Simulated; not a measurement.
# Lattice dynamics of CuN3 (built on the sites of a database entry of Sb3Au)

Wanted: vibrations and spectra of CuN3 (built on the sites of a database entry of Sb3Au); the cell is already relaxed. After the zone centre comes a 4×4×4 q mesh on a 16×16×16 k mesh.

Method: DFT LDA, scalar-relativistic, plane waves, PAW.

The structure was built from a prototype and need not be the compound's stable phase.

**1. Starting point**

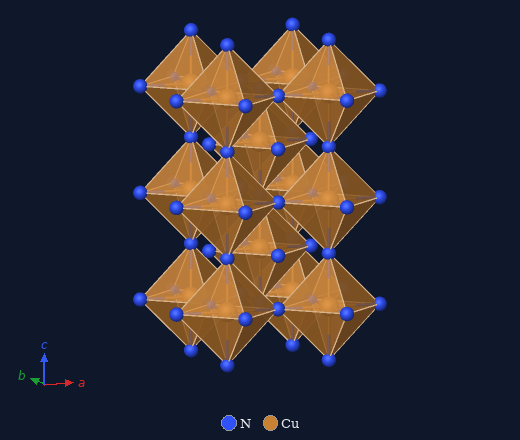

Start, viewed slightly off an axis; nitrogen blue, copper orange. 1×1×2 cells are drawn. This picture shows the conventional cell, with its axes. Some periodic images of atoms are drawn too.

Structure file:

```cif
data_structure
_symmetry_space_group_name_H-M 'Im-3m'
_symmetry_Int_Tables_number 229
_cell_length_a 3.8980
_cell_length_b 3.8980
_cell_length_c 3.8980
_cell_angle_alpha 90.000
_cell_angle_beta 90.000
_cell_angle_gamma 90.000
_cell_volume 59.23
loop_
_atom_site_label
_atom_site_type_symbol
_atom_site_symmetry_multiplicity
_atom_site_Wyckoff_symbol
_atom_site_fract_x
_atom_site_fract_y
_atom_site_fract_z
_atom_site_occupancy
N1 N 6 b 0.50000 0.00000 0.00000 1
Cu1 Cu 2 a 0.00000 0.00000 0.00000 1
```

**2. Modes at Γ**

The cell comes from relaxations at this level that are not shown. The zone centre comes first: it holds the modes that light can see, as far as symmetry allows. No field response is asked, since the mesh shows no gap.

Input file input.yaml:

```yaml
crystal:
  lattice:
    - [-1.9490171051, 1.9490171051, 1.9490171051]
    - [1.9490171051, -1.9490171051, 1.9490171051]
    - [1.9490171051, 1.9490171051, -1.9490171051]
  atoms:
    - { symbol: "N", position: [0.0, 0.5, 0.5] }
    - { symbol: "N", position: [0.5, 0.0, 0.5] }
    - { symbol: "N", position: [0.5, 0.5, 0.0] }
    - { symbol: Cu, position: [0.0, 0.0, 0.0] }
kpoints:
  mp_grid: { grid: [16, 16, 16] }
hamiltonian:
  xc: lda
scf:
  occupations: { method: methfessel_paxton, width: 0.2 }
output:
  eigenvalues: true
phonons:
  method: dfpt
```

On the command line:

```bash
dft run input.yaml --threads 8 --pin off --max-ram 14336MiB --backend cpu --events-out ev --progress --plain --runs-dir out
```

Numbers of over 12 decimals in the logs are rounded to 6 here.

The program printed:

```text
zone centre: on kpoints.mp_grid the ground state, and the responses unless they are solved on pairs of k-points, stand on 621 of the mesh's 4096 k-points, reduced under 8 symmetry operations, with k and −k counted as one. Each operation leaves every solved displacement unchanged or reverses it
Engine: dft, x86_64-unknown-linux-gnu
Pseudopotentials: kind: paw
Pseudopotential: N, paw, valence charge 5, recommended cutoff 420 eV (normal), N.paw
Pseudopotential: Cu, paw, valence charge 19, recommended cutoff 420 eV (normal), Cu.paw
Functional definition: SPW92
  exchange = slater_x
  correlation = pw_c
Crystal: 4 atoms, lattice volume = 29.615 Å³
Basis set: ecut = 420 eV, 603 PW (Γ), exchange–correlation on 48×48×48 points (8 copies of the dense FFT grid, shifted against one another)
Bands: 21, of which v1, the nominal top of the filled ones, is band 17 counted from 1 (16 counted from 0)
Symmetry: 48 space group operations
k-points: 621 of 4096 (irreducible under 8 space group operations)
Non-local potential: N, projectors of the file, l = 0: 2, l = 1: 2, l = 2: 1
Non-local potential: Cu, projectors of the file, l = 0: 3, l = 1: 2, l = 2: 3, l = 3: 1
PAW form: soft (Blöchl's): semilocal exchange-correlation on the pseudo side does not see the compensation charge
PAW frozen core: N, regenerated for the run's functional, and the local potential with it (the file was generated under x = pbe(κ = 0.804, μ = 0.219515), c = pbe(β = 0.066725))
PAW frozen core: Cu, regenerated for the run's functional, and the local potential with it (the file was generated under x = pbe(κ = 0.804, μ = 0.219515), c = pbe(β = 0.066725))
PAW one-centre angular grid: N, 110 points (default); XC on 64 Gauss nodes
PAW one-centre angular grid: Cu, 590 points (default); XC on 64 Gauss nodes
Initial density: superposition of atomic densities (neutral atoms: chi_scale 0, normalization atom), corrected by the library's trained network
Initial wavefunctions: pseudopotential atomic-orbital guess
Functional: x = slater, c = lda
SCF iter   1: F=—  HF=-7669.380858 eV  |F-HF|=—  |Δ(HF+E_count)|=         —  Δρ=2.99e-2  dr2=1.19e-1  ethr=1.77e-3  ⟨swp⟩=4.4  Hψ=47628  notcnv=0
preconditioner: auto → Kerker (q_TF=auto, 2.792 Å⁻¹)  [metal: Δε(μ)=0.018 eV  Ē_g=9.227 eV  σ=0.200 eV  W_gap=0.08  n_scr=12 (ndim 8)  ℏωp=34.8 eV  f_vac=0.000  D(μ)=1.60/eV (n_scr^D=12)]
SCF iter   2: F=—  HF=-7669.353853 eV  |F-HF|=—  |Δ(HF+E_count)|=   2.70e-2  S|Δr|=    0.00e0  Δρ=8.20e-3  dr2=9.99e-3  ethr=3.51e-4  ⟨swp⟩=2.2  Hψ=25051  notcnv=0  defer=2
SCF iter   3: F=—  HF=-7669.351546 eV  |F-HF|=—  |Δ(HF+E_count)|=   2.31e-3  S|Δr|=    0.00e0  Δρ=4.84e-3  dr2=3.41e-3  ethr=2.94e-5  ⟨swp⟩=1.0  Hψ=13039  notcnv=0  defer=2
SCF iter   4: F=—  HF=-7669.350389 eV  |F-HF|=—  |Δ(HF+E_count)|=   1.16e-3  S|Δr|=    0.00e0  Δρ=5.92e-4  dr2=5.95e-5  ethr=1.00e-5  ⟨swp⟩=2.2  Hψ=19926  notcnv=0  defer=2
SCF iter   5: F=—  HF=-7669.350443 eV  |F-HF|=—  |Δ(HF+E_count)|=   5.34e-5  S|Δr|=    0.00e0  Δρ=2.91e-4  dr2=1.65e-5  ethr=1.75e-7  ⟨swp⟩=2.2  Hψ=20591  notcnv=0  defer=2
SCF iter   6: F=—  HF=-7669.350440 eV  |F-HF|=—  |Δ(HF+E_count)|=   2.23e-6  S|Δr|=    0.00e0  Δρ=7.24e-5  dr2=8.49e-7  ethr=4.84e-8  ⟨swp⟩=2.2  Hψ=21414  notcnv=0  defer=2
SCF iter   7: F=—  HF=-7669.350441 eV  |F-HF|=—  |Δ(HF+E_count)|=   4.18e-7  S|Δr|=    0.00e0  Δρ=1.00e-5  dr2=2.26e-8  ethr=2.50e-9  ⟨swp⟩=2.0  Hψ=22723  notcnv=0  defer=2
SCF iter   8: F=—  HF=-7669.350441 eV  |F-HF|=—  |Δ(HF+E_count)|=  2.68e-10  S|Δr|=    0.00e0  Δρ=1.88e-6  dr2=4.34e-10  ethr=6.65e-11  ⟨swp⟩=2.6  Hψ=23960  notcnv=0  defer=2
SCF iter   9: F=-7669.350441 eV  HF=-7669.350441 eV  |F-HF|=9.09e-13  |Δ(HF+E_count)|=  6.37e-11  S|Δr|=    0.00e0  Δρ=2.23e-7  dr2=6.00e-12  ethr=1.00e-12  ⟨swp⟩=4.2  Hψ=64955  notcnv=0
SCF 1 converged in 9 iterations: F = -7669.350441 eV  dr2 = 6.00e-12
  greatest PAW one-centre occupation: 1.000 electrons in one spin orbital (limit 2), on the Cu atom at site 3 (counted from 0), in its partial waves of l = 0
DFPT response loops at Γ: preconditioner auto → Kerker (q_TF=auto, 2.792 Å⁻¹) (partly filled bands, converged f_vac=0.000); β = 1.00, the filter's whole step (`scf.mixing.beta` (0.50) is not read by the response loops under this deck's `scf.mixing.preconditioner`; to damp them name `kerker` or `kerker_dos`, under which they read `scf.mixing.beta`, and type it under 1.00, their step now; both keys bind the ground state too); Broyden in place of MSR1
SCF converged after 9 iterations
Stability not checked: this state was not tested for a lower state beside it, because cold or Methfessel-Paxton smearing, or corrected tetrahedra, fill the levels in a way that the test cannot read (fill_not_monotonic; see scf.lower_state_search)
Free energy (F): -7669.350441 eV
Harris-Foulkes:  -7669.350441 eV  (|F-HF|=9.09e-13)
Internal energy: -7669.352374 eV  (E = F + TS)
E sigma→0 (E₀):  -7669.350924 eV
Entropy (-TS):   0.001933 eV (0.483 meV/atom)
Fermi energy:    13.532853 eV
Step filling:    the computed levels leave a gap of 0.0000 eV = 0.0 smearing widths at the electron count; against every level under it full and every level over it empty, smearing changes F+E_penalty+E_count by +0.678 meV and its σ→0 estimate by +0.194 meV
--- Per-component energies (eV) ---
  E_band       = -361.905468
  E_kinetic    = 671.675867
  E_local      = -4945.697957  (includes V_loc(G=0)·N_el)
  E_nonlocal   = 529.215317
  E_hartree    = 2105.297302
  E_xc         = -265.432884
  E_vxc        = -340.739078  (∫ρ·V_xc dr)
  E_paw        = -1932.138035  (= ΣΔE_a)
  E_vpaw       = -486.954914  (= ΣTr[D̂ρ^β])
  E_aug_tail   = 0.000605  (compensation charges beyond the density's cutoff)
  E_ewald      = -3832.962380
  E_core_change = 0.689792  (= ΣΔE_core)
  E_smearing   = 0.001933  (= −TS)
  E_closure    = -0.000000  (closes the sum)
  Σ components = -7669.350441   (vs F -7669.350441, Δ=0.00e0)
--- Band table (eV; the first three rows and the last of 621) ---
  k-point 0: bands = [... 13 lower, 10.4793, 10.4793, 10.4793, 10.8527, 10.8527, 18.4344, 18.4344, 18.4344]
  k-point 1: bands = [... 13 lower, 9.9060, 10.1071, 10.4674, 11.1187, 11.4823, 18.3097, 18.3200, 18.4380]
  k-point 2: bands = [... 13 lower, 9.7181, 9.7990, 10.4292, 11.4045, 12.3033, 17.9456, 17.9901, 18.4475]
  k-point 620: bands = [... 13 lower, 10.6203, 10.6203, 12.2639, 12.2639, 12.2639, 18.7322, 18.7322, 18.7322]
--- Phonons (Γ-DFPT): 3 representative perturbations + reference, on 621 of 4096 k-points (Σ response iterations 9) ---
  k mesh reduced under 8 symmetry operations, with k and −k counted as one. Each operation leaves every solved displacement unchanged or reverses it
  ASR residual: 7.948e-5 → 0.000e0 eV/Å²; symmetrization residual: 9.647e-7 eV/Å²
  ASR residual per site (eV/Å²): 5.62e-5 5.62e-5 5.62e-5 7.95e-5
  Γ frequencies (cm⁻¹): -1166.60 -1166.60 -1166.60 0.00 0.00 0.00 398.99 398.99 398.99 635.88 635.88 635.88
  non-analytic LO–TO correction: not included (Born effective charges unavailable; polar crystals: no LO–TO splitting at Γ)
```

It took 23 s on 8 threads of Intel Xeon Platinum 8259CL at 2.50GHz (Skylake/Cascade Lake), shared host; peak memory 1.5 GiB.

Reading the cycles: dr2 is the Hartree energy of the density residual (eV), the measure of convergence; HF is the Harris–Foulkes estimate of the energy, which meets the free energy F at convergence.

Numbers from this step:

```
volume per atom                                         : 7.404 Å³
gap on the k-mesh                                       : 0 eV
sum-rule residual before enforcement                    : 7.95e-5 eV/Å²
point group                                             : m-3m
highest optical mode at the zone centre (no LO-TO term) : 635.9 cm⁻¹
lowest optical zone-centre mode                         : -1167 cm⁻¹
```

Patterns of degenerate modes are one choice out of their space. Modes at Γ, with each element's share of the kinetic energy (negative means imaginary):

| mode | frequency (cm⁻¹) | symmetry | N % | Cu % |
| --- | --- | --- | --- | --- |
| 1 | -1166.6 | T2u | 100 | 0 |
| 2 | -1166.6 | T2u | 100 | 0 |
| 3 | -1166.6 | T2u | 100 | 0 |
| 4 | 0.0 | acoustic | 40 | 60 |
| 5 | 0.0 | acoustic | 40 | 60 |
| 6 | 0.0 | acoustic | 40 | 60 |
| 7 | 399.0 | T1u | 67 | 33 |
| 8 | 399.0 | T1u | 67 | 33 |
| 9 | 399.0 | T1u | 67 | 33 |
| 10 | 635.9 | T1u | 93 | 7 |
| 11 | 635.9 | T1u | 93 | 7 |
| 12 | 635.9 | T1u | 93 | 7 |

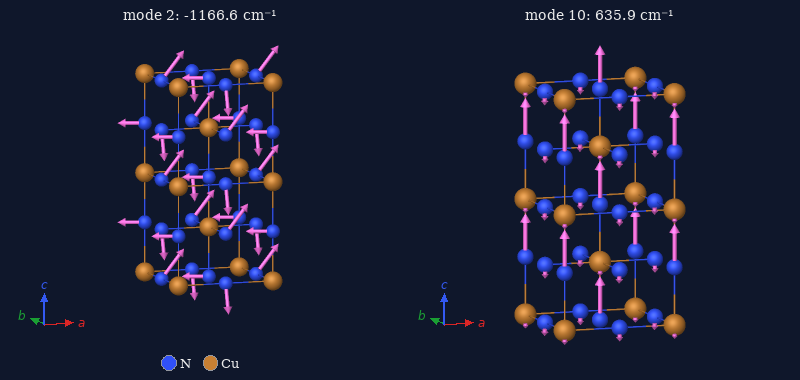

Displacement patterns of modes 2 and 10 at Γ; arrows are exaggerated. 1×1×2 conventional cells are drawn. Some periodic images of atoms are drawn too.

Before it was imposed, the acoustic sum rule was missed by 7.9e-5 eV/Å². Small misses are needed for a sound result but don't prove that mesh and cutoff are converged. The lowest optical mode is imaginary, 1166.6i cm⁻¹, so the energy falls along it.

**3. Phonons on a q mesh**

Stability and thermal properties need the whole zone. Linear response on a 4×4×4 q mesh gives force constants as far as a supercell of that size would.

Changes to input.yaml since step 2:

```diff
@@ -20 +20,8 @@
   method: dfpt
+  qmesh: [4, 4, 4]
+  temperatures: { t_max: 1000, t_step: 50 }
+  qpath:
+    path:
+      - [[0.0, 0.0, 0.0], [0.5, -0.5, 0.5], [0.0, 0.0, 0.5], [0.0, 0.0, 0.0], [0.25, 0.25, 0.25], [0.5, -0.5, 0.5]]
+      - [[0.25, 0.25, 0.25], [0.0, 0.0, 0.5]]
+    npoints: 10
```

The program printed:

```text
[...]
Crystal: 4 atoms, lattice volume = 29.615 Å³
Basis set: ecut = 420 eV, 603 PW (Γ), exchange–correlation on 48×48×48 points (8 copies of the dense FFT grid, shifted against one another)
Bands: 21, of which v1, the nominal top of the filled ones, is band 17 counted from 1 (16 counted from 0)
Symmetry: 48 space group operations
k-points: 145 of 4096
[...]
SCF iter   1: F=—  HF=-7669.380858 eV  |F-HF|=—  |Δ(HF+E_count)|=         —  Δρ=2.99e-2  dr2=1.19e-1  ethr=1.77e-3  ⟨swp⟩=4.4  Hψ=11130  notcnv=0
[...]
SCF iter   9: F=-7669.350441 eV  HF=-7669.350441 eV  |F-HF|=0.00e0  |Δ(HF+E_count)|=  6.00e-11  S|Δr|=    0.00e0  Δρ=2.23e-7  dr2=5.98e-12  ethr=1.00e-12  ⟨swp⟩=4.2  Hψ=15099  notcnv=0
SCF 1 converged in 9 iterations: F = -7669.350441 eV  dr2 = 5.98e-12
[...]
iter 1 solved again at ethr=2.48e-8 eV; its pass at ethr=3.10e-3 eV (dr2=8.42e-6 eV) is discarded
SCF iter   1: F=—  HF=-7669.350441 eV  |F-HF|=—  |Δ(HF+E_count)|=         —  Δρ=4.80e-7  dr2=4.08e-11  ethr=2.48e-8  ⟨swp⟩=3.0  Hψ=20304  notcnv=0
eigensolver tolerance schedule: the retry pair's looser diagonalisation over-reported the residual by 206281.00 of it (diagonalisation noise at an unbounded share of the residual, at the tolerance the schedule requests for it); recorded, not acted on — ethr = c·dr2/N_el stays at c = 1.0e-1
[...]
SCF iter   2: F=—  HF=-7669.350441 eV  |F-HF|=—  |Δ(HF+E_count)|=   9.66e-8  S|Δr|=    0.00e0  Δρ=2.95e-7  dr2=1.47e-11  ethr=1.00e-12  ⟨swp⟩=3.0  Hψ=7050  notcnv=0
SCF iter   3: F=-7669.350441 eV  HF=-7669.350441 eV  |F-HF|=5.46e-12  |Δ(HF+E_count)|=  5.46e-12  S|Δr|=    0.00e0  Δρ=2.11e-7  dr2=7.85e-12  ethr=1.00e-12  ⟨swp⟩=2.5  Hψ=6918  notcnv=0
SCF 2 converged in 3 iterations: F = -7669.350441 eV  dr2 = 7.85e-12
phonons: the bands overlap, so this run is a metal and interpolates without the dipole-dipole term. If the crystal is really an insulator or semiconductor, its LO-TO splitting is missing
NSCF: frozen V_eff on 145 k-points
[...]
DFPT response loops at q = (0, 0, 0) (fractional): preconditioner auto → Kerker (q_TF=auto, 2.792 Å⁻¹) (partly filled bands, converged f_vac=0.000); β = 1.00, the filter's whole step (`scf.mixing.beta` (0.50) is not read by the response loops under this deck's `scf.mixing.preconditioner`; to damp them name `kerker` or `kerker_dos`, under which they read `scf.mixing.beta`, and type it under 1.00, their step now; both keys bind the ground state too); Broyden in place of MSR1
[...]
SCF converged after 9 iterations
[...]
Free energy (F): -7669.350441 eV
[...]
Internal energy: -7669.352374 eV  (E = F + TS)
E sigma→0 (E₀):  -7669.350924 eV
Entropy (-TS):   0.001933 eV (0.483 meV/atom)
Fermi energy:    13.532853 eV
[...]
--- Band table (eV; the first three rows and the last of 145) ---
  k-point 0: bands = [... 13 lower, 10.4793, 10.4793, 10.4793, 10.8527, 10.8527, 18.4344, 18.4344, 18.4344]
  k-point 1: bands = [... 13 lower, 9.9060, 10.1071, 10.4674, 11.1187, 11.4823, 18.3097, 18.3200, 18.4380]
  k-point 2: bands = [... 13 lower, 9.7181, 9.7990, 10.4292, 11.4045, 12.3033, 17.9456, 17.9901, 18.4475]
  k-point 144: bands = [... 13 lower, 10.6203, 10.6203, 12.2639, 12.2639, 12.2639, 18.7322, 18.7322, 18.7322]
--- Phonons (Γ-DFPT): 3 representative perturbations + reference (Σ response iterations 9) ---
  ASR residual: 7.989e-5 → 0.000e0 eV/Å²; symmetrization residual: 1.274e-6 eV/Å²
  ASR residual per site (eV/Å²): 5.57e-5 5.57e-5 5.57e-5 7.99e-5
[...]
--- Phonons (arbitrary-q DFPT): 8 irreducible q on the 4×4×4 mesh ---
  q = [0.0000, 0.0000, 0.0000] (star 1, of the zone-centre solve; hermiticity 6.62e-8, symmetrization 5.05e-14): -1166.60 -1166.60 -1166.60 -0.00 0.00 0.00 398.99 398.99 398.99 635.88 635.88 635.88
  q = [0.0000, 0.0000, 0.2500] (star 12, 7 solved perturbations in 13200 linear systems a pass and spin channel, the states on 2176 of 4096 k-point pairs; hermiticity 1.34e-7, symmetrization 1.59e-13): -1100.62 -514.07 -507.66 141.39 143.90 238.16 375.75 378.46 384.35 514.14 601.71 634.20
[...]
sum rule: each row above includes the acoustic sum rule's correction from the zone centre's row sums; it moved no ω² by more than (1.04 cm⁻¹)²
  mesh force constants: q→R imaginary residual 3.06e-18; ASR residual 7.989e-5 → 0.000e0 eV/Å²; symmetrization residual 2.132e-14 eV/Å²
  interpolated dispersion: 62 rows × 12 modes
  density of states and harmonic sums: on the 24×24×24 q-mesh, interpolated from the force constants of a 4×4×4 supercell (no non-analytic term)
  largest difference from the sums on the solved wave vectors: F 4.51e-2 eV, S 6.64e-5 and C_V 2.13e-5 eV/K
  zero-point energy: 0.221642 eV/cell   skipped modes (ω ≤ 0): 863, of them read as no rigid motion or as one in doubt: 860 (2.049e0 modes/cell left out, lowest -1166.60 cm⁻¹)   left out of the sums: 1.71e-1 of the cell's modes: C_V's classical limit lies that fraction below 3 k_B per atom; for a crystal, a wire or a layer, F and S can be off by more, and a phonons.interpolated_qmesh denser along its periods is the remedy for the sampling
```

Run time: 12 min. Hardware: 8 threads; peak memory 6.7 GiB.

This step gave:

```
sum-rule residual before enforcement                    : 7.99e-5 eV/Å²
lowest frequency on the path                            : -1167 cm⁻¹
highest frequency on the path or at a solved wavevector : 645.4 cm⁻¹
lowest mode on the q mesh (acoustic modes at Γ apart)   : -1167 cm⁻¹
```

Frequencies (cm⁻¹) solved at each irreducible wavevector; negative means imaginary. Frequencies by wavevector, by row:

```
q in reciprocal lattice units  star  mode 1  mode 2  mode 3  mode 4  mode 10  mode 11  mode 12
                        0 0 0     1   -1167   -1167   -1167       0    635.9    635.9    635.9
                     0 0 0.25    12   -1101  -514.1  -507.7   141.4    514.1    601.7    634.2
                     0 0 -0.5     6   -1072   167.8   195.8   233.8    416.3    556.9    632.3
                  0 0.25 0.25    24  -519.8  -515.1   183.3   193.5    439.1    512.1    639.5
               0.25 0.25 0.25     2   200.4   200.4   200.4   207.1    402.4    402.4    634.1
              0.25 0.25 -0.25     6   -1115   -1115     180     180    469.5    630.5    630.5
               0.25 -0.5 -0.5    12   -1083  -519.9  -507.4   224.8    508.4    586.6      630
               -0.5 -0.5 -0.5     1   -1080   -1080   -1080     215    629.6    629.6    629.6
```

Interpolated from a 4×4×4 q mesh. Phonon branches along the path, in cm⁻¹:

| point | branch 1 | branch 2 | branch 3 | branch 4 | branch 9 | branch 10 | branch 11 | branch 12 |
| --- | --- | --- | --- | --- | --- | --- | --- | --- |
| Γ | -1167 | -1167 | -1167 | 0 | 399 | 636 | 636 | 636 |
| H | -1080 | -1080 | -1080 | 215 | 335 | 630 | 630 | 630 |
| N | -1072 | 168 | 196 | 234 | 366 | 416 | 557 | 632 |
| Γ | -1167 | -1167 | -1167 | 0 | 399 | 636 | 636 | 636 |
| P | 200 | 200 | 200 | 207 | 397 | 402 | 402 | 634 |
| H | -1080 | -1080 | -1080 | 215 | 335 | 630 | 630 | 630 |
| jump to P | 200 | 200 | 200 | 207 | 397 | 402 | 402 | 634 |
| N | -1072 | 168 | 196 | 234 | 366 | 416 | 557 | 632 |

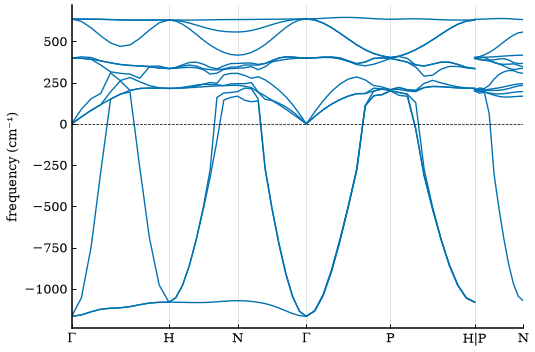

Phonon branches along the path.

The phonon density of states has structure finer than the step of the table below, so its rows give means over 100 cm⁻¹, whole bins alone (the curve runs from -1170 to 650 cm⁻¹). Peaks (cm⁻¹: height): -1070.0: 0.00752, 210.0: 0.0316, 370.0: 0.0442, 630.0: 0.0478.

Tetrahedra on a 24×24×24 mesh, mean over bins of 20 cm-1. Interpolated from a 4×4×4 q mesh. Table of phonon density of states by wavenumber; means over each step:

```csv
wavenumber (cm⁻¹),phonon density of states (1/cm⁻¹/cell)
-1100,0.00374
-1000,0.00331
-900,0.00224
-800,0.00188
-700,0.00171
-600,0.00153
-500,0.00145
-400,0.00134
-300,0.00113
-200,9.7e-4
-100,8.4e-4
0,9.2e-4
100,0.00476
200,0.0247
300,0.0199
400,0.0237
500,0.00881
600,0.0164
```

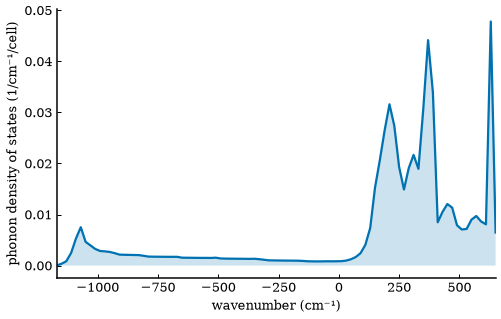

Phonon density of states against wavenumber.

[end of part 1 of 2]

[Logs are printed without paths, hosts, clocks, repeated set-up lines and the standing remarks that a program may print on its own settings, such as how far it seeks lower states.]

[Hosts, paths, dates, database ids (printed as entryN), source tags and the programs' standing remarks are cut or masked in the printed files.]
